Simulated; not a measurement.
SiBr4: frequency calculation

- system: SiBr4, SMILES Br[Si](Br)(Br)Br
- method: HF/3-21G, RHF

The geometry was optimised with HF/3-21G. Figures and captions count atoms from 1; the log counts them from 0 in places.

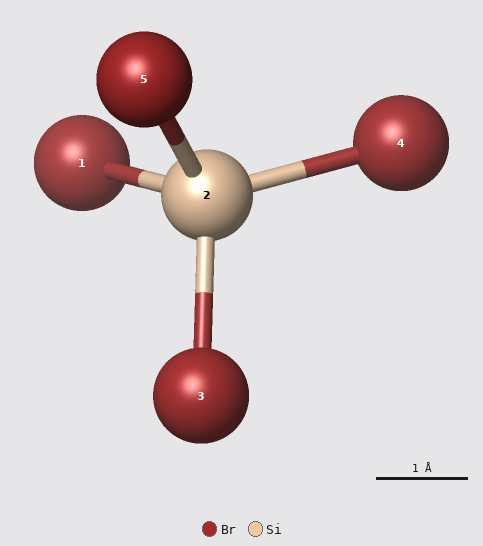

Figure 1. The structure (ball-and-stick view, seen at a tilt; atoms are numbered from 1 in the order of the input). Bond lengths as drawn: Br–Si 2.30 Å.

### Input
```yaml
crystal:
  periodic: [false, false, false]
  atoms:
    - {symbol: Br, position_ang: [-1.254421, 0.115476, 1.919089]}
    - {symbol: Si, position_ang: [0.000011, -0.000007, -0.000058]}
    - {symbol: Br, position_ang: [1.923893, -1.182312, 0.413413]}
    - {symbol: Br, position_ang: [-1.208748, -1.055102, -1.641957]}
    - {symbol: Br, position_ang: [0.539256, 2.121935, -0.690496]}
basis:
  gaussian:
    orbitals: 3-21G.json
hamiltonian:
  xc: hf
phonons:
  temperatures: {t_min: 298.15, t_max: 298.15, t_step: 1}
```

Run on 1 thread of Arm Neoverse V1, 24 GiB of memory available, shared host.

Launch command:
```bash
dft run job.yaml --threads 1 --pin off --max-ram 3480MiB --events-out events.jsonl --progress --plain --runs-dir runs
```

### Log
```
Functional definition: HF
  name "HF"
  exchange = exact_x
  correlation = 0
1027 factors; integrals over basis functions are off by at most 6.9e-5 eV
mean field evaluation 1: about -286472.0315 eV, gradient 2.4e1 eV
mean field evaluation 2: about -286472.0373 eV, gradient 2.4e1 eV
mean field evaluation 4: about -286474.5231 eV, gradient 9.0e-1 eV
mean field evaluation 8: about -286474.5340 eV, gradient 2.9e-5 eV
mean field -286474.53403995 eV, -10527.7449465548 hartree, gradient 3.2e-5 eV, S^2 0.000000; 0 other end points of the search recorded, 0 dependent functions left out
the calculation of the forces begins
reference -286474.53403995 eV, -10527.7449465548 hartree; 77, 77 occupied and 28, 28 virtual orbitals, 1027 factors
these checks for a lower state are left out or cut short: stability, starts, cluster_reference, orbital_swaps, neighbouring_geometries, increment
1027 factors; integrals over basis functions are off by at most 6.9e-5 eV
mean field evaluation 16: about -286474.5340 eV, gradient 9.2e-7 eV
mean field -286474.53402464 eV, -10527.7449459923 hartree, gradient 9.2e-7 eV, S^2 0.000000; 0 other end points of the search recorded, 0 dependent functions left out
[... from here on the field's lines of each further geometry are left out, up to the last ...]
the calculation of the forces begins
reference -286474.53403226 eV, -10527.7449462721 hartree; 77, 77 occupied and 28, 28 virtual orbitals, 1027 factors
these checks for a lower state are left out or cut short: stability, starts, cluster_reference, orbital_swaps, neighbouring_geometries, increment
1027 factors; integrals over basis functions are off by at most 6.9e-5 eV
mean field -286474.53403258 eV, -10527.7449462840 hartree, gradient 1.0e-6 eV, S^2 0.000000; 0 other end points of the search recorded, 0 dependent functions left out
the calculation of the forces begins
reference -286474.53403258 eV, -10527.7449462840 hartree; 77, 77 occupied and 28, 28 virtual orbitals, 1027 factors
Total energy: -286474.53403995 eV, -10527.7449465548 hartree
Atom 0 at    -1.254421     0.115476     1.919089 Å, force    -0.000040    -0.000019    -0.000082 eV/Å
Atom 1 at     0.000011    -0.000007    -0.000058 Å, force    -0.000036    -0.000002     0.000176 eV/Å
Atom 2 at     1.923893    -1.182312     0.413413 Å, force    -0.000310     0.000197    -0.000309 eV/Å
Atom 3 at    -1.208748    -1.055102    -1.641957 Å, force     0.000457     0.000333     0.000302 eV/Å
Atom 4 at     0.539256     2.121935    -0.690496 Å, force    -0.000072    -0.000509    -0.000088 eV/Å
Dipole moment:     0.000020    -0.000007    -0.000088 e Å
Vibrations: 86.63 86.63 130.57 130.57 130.57 220.53 457.00 457.00 457.00 cm⁻¹, zero-point energy 0.133687 eV
```

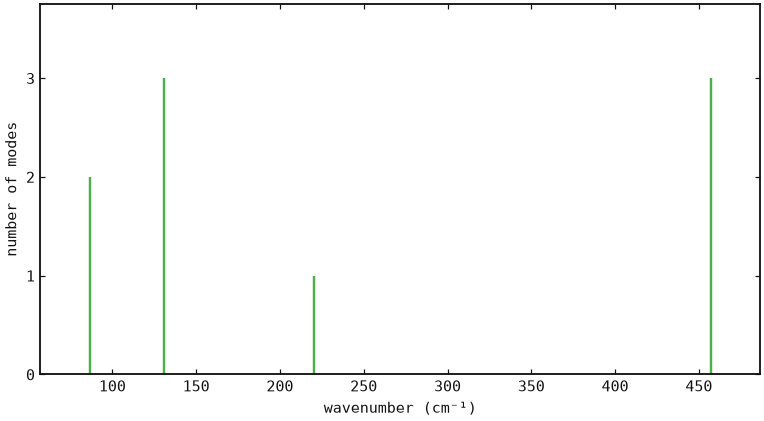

Figure 2. Harmonic vibrational wavenumbers from the force constants; neighbouring modes closer than 3 cm⁻¹ are counted in one stick. 9 modes from 87 to 457 cm⁻¹, none imaginary.

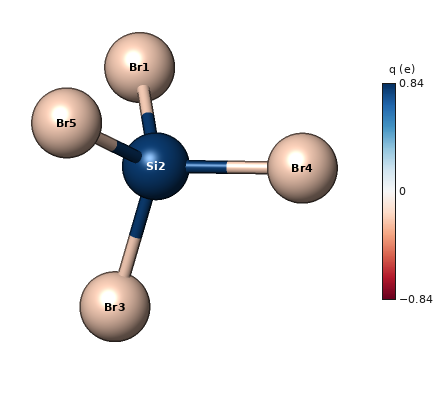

Figure 3. Mulliken charges, as the colour of each atom (ball-and-stick view, seen at a tilt; atoms are numbered from 1 in the order of the input). By element: Br −0.20 and Si +0.80 e.

### Results in brief

| quantity | value |
| --- | --- |
| outcome | converged |
| total energy | −10527.744947 hartree |
| basis functions | 105 |
| largest force | 0.001 eV/Å |
| zero-point energy | 0.004913 hartree |
| dipole moment | 0.00 D |
| wavenumbers, lowest and highest | 87 and 457 cm⁻¹ |
| wall time | 1.8 min |
| peak memory | 0.33 GiB |
